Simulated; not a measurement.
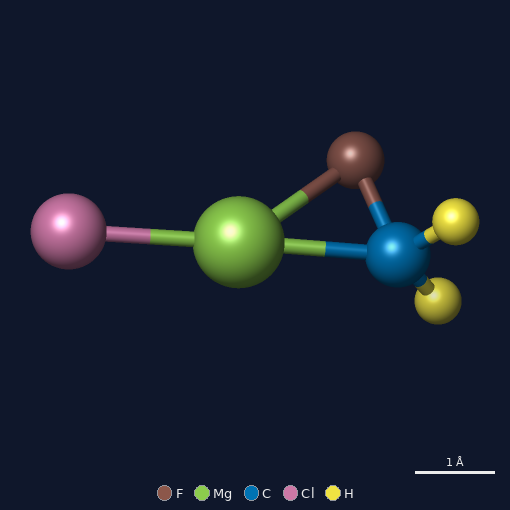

Rendered structure (ball-and-stick style). Every bond is drawn as one stick, whatever its order.

Question: Give the formula.

Answer: CH2ClFMg, 6 atoms: 1 carbon, 2 hydrogen, 1 chlorine, 1 fluorine and 1 magnesium.

Question: What is the point group of this geometry?

Answer: Cs.

Question: How many atoms are distinct by symmetry?

Answer: 5: 1 F, 1 Mg, 1 C, 1 Cl, 2 H.

The parts below concern this one geometry. Atoms keep their numbers from picture to picture. Computed geometry: PBE0-D4/def2-TZVP optimisation. No frequency run is at hand to confirm it as a minimum.

## Electronic properties

No frequency run is at hand to confirm it as a minimum. Properties computed with RKS PBE0-D4/def2-TZVPP.

Predict the main results.

- HOMO energy (Kohn–Sham orbital): −7.54 eV
- LUMO energy (Kohn–Sham orbital): −1.04 eV
- HOMO–LUMO gap: 6.49 eV

## Dipole moment

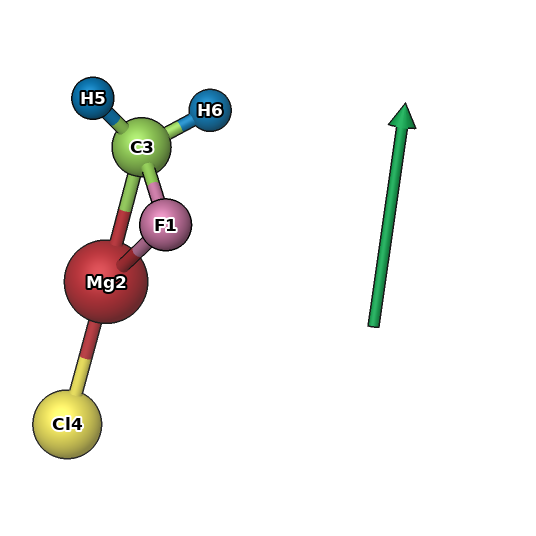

The arrow beside the molecule shows the direction of the dipole moment, from the negative to the positive end (its length means nothing). No frequency run is at hand to confirm it as a minimum. Level of theory: RKS PBE0-D4/def2-TZVP.

Question: How large is the dipole moment?

Answer: 2.87 D; it points from the side of Cl4 to the side of H5, H6 (the outermost atoms at the two ends).

## Charges

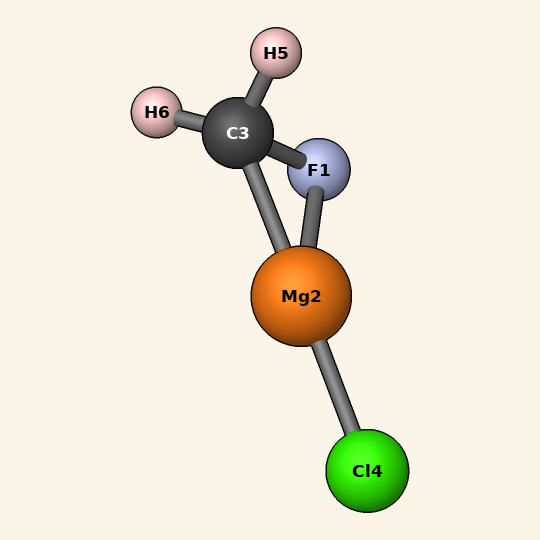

The questions are on Mulliken charges. No frequency run is at hand to confirm it as a minimum. Method: RKS PBE0-D4/def2-TZVP.

Give the Mulliken charges atom by atom.

```json
{"atom": "F1", "value (e)": "−0.27"}
{"atom": "Mg2", "value (e)": "0.81"}
{"atom": "C3", "value (e)": "−0.38"}
{"atom": "Cl4", "value (e)": "−0.46"}
{"atom": "H5", "value (e)": "0.15"}
{"atom": "H6", "value (e)": "0.15"}
```

Mulliken values depend strongly on the basis set and can even reverse the polarity of a bond.

Wall time of the runs with 6 atoms in the input: PBE0-D4/def2-TZVPP, 2.2 s; PBE0-D4/def2-TZVP, 20 s. They ran on 2 threads of Arm Neoverse V2. Launch command: `dft run in.yaml --threads 2 --pin off --events-out ev --progress --plain --max-ram 4352MiB`. This isn't a like-for-like benchmark. The hosts were shared, so the times are rough. The program was a development build.
